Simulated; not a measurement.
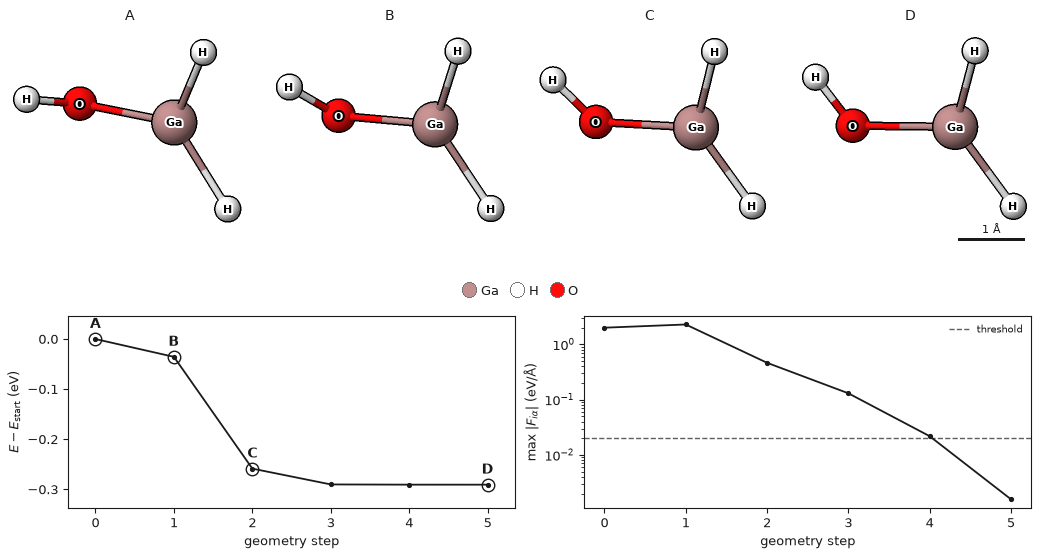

Frames of a relaxation of GaH3O, marked on the history of the run. Style: ball-and-stick. Shown at a tilt.

The run prepares the start of a later molecular dynamics calculation, from a guessed geometry.

All numbers below come from RKS PBE0-D4/def2-SVP. Set-up: no spin polarisation; force threshold 0.02 eV/Å; at most 40 steps.

> What happens along the run?

The O atom moves most after the best rigid fit: 0.42 Å. Largest moves by element: O 0.42 Å, H 0.40 Å, Ga 0.09 Å. Some distances before and after: H–O 1.010 → 0.962 Å, Ga–H 1.570 → 1.558 Å, Ga–O 1.790 → 1.786 Å. Among the angles between lasting bonds that change: H–Ga–H 120.0° → 128.7°, H–Ga–O 120.0° → 113.3°, Ga–O–H 109.5° → 115.0°. Among other motions, groups turn about Ga–O by about 65°. After 5 geometry steps the energy has fallen by 0.291 eV. The largest force component goes from 2 to 0.0016 eV/Å. From step 0 to 1: O and H atoms move most (0.19 Å), energy −0.036 eV. From step 1 to 2: the O atom moves most (0.20 Å), energy −0.223 eV. From step 2 to 5: the O atom moves most (0.08 Å), energy −0.032 eV.

```json
{"step": "0", "E − E(0), eV": "0.0000", "largest force component, eV/Å": "1.9989"}
{"step": "1", "E − E(0), eV": "-0.0355", "largest force component, eV/Å": "2.2844"}
{"step": "2", "E − E(0), eV": "-0.2585", "largest force component, eV/Å": "0.4633"}
{"step": "3", "E − E(0), eV": "-0.2901", "largest force component, eV/Å": "0.1301"}
{"step": "4", "E − E(0), eV": "-0.2905", "largest force component, eV/Å": "0.0218"}
{"step": "5", "E − E(0), eV": "-0.2905", "largest force component, eV/Å": "0.0016"}
```

Time and hardware: the PBE0-D4/def2-SVP relaxation behind this (5 atoms in its input) took 11 s of wall time on one thread of Arm Neoverse V1, with a peak memory of 0.11 GiB. Launch command: `dft run input.yaml --threads 1 --pin off --max-ram 2048MiB --backend cpu --events-out ev --progress --plain --runs-dir out`. The host was shared, and the program was a development build.
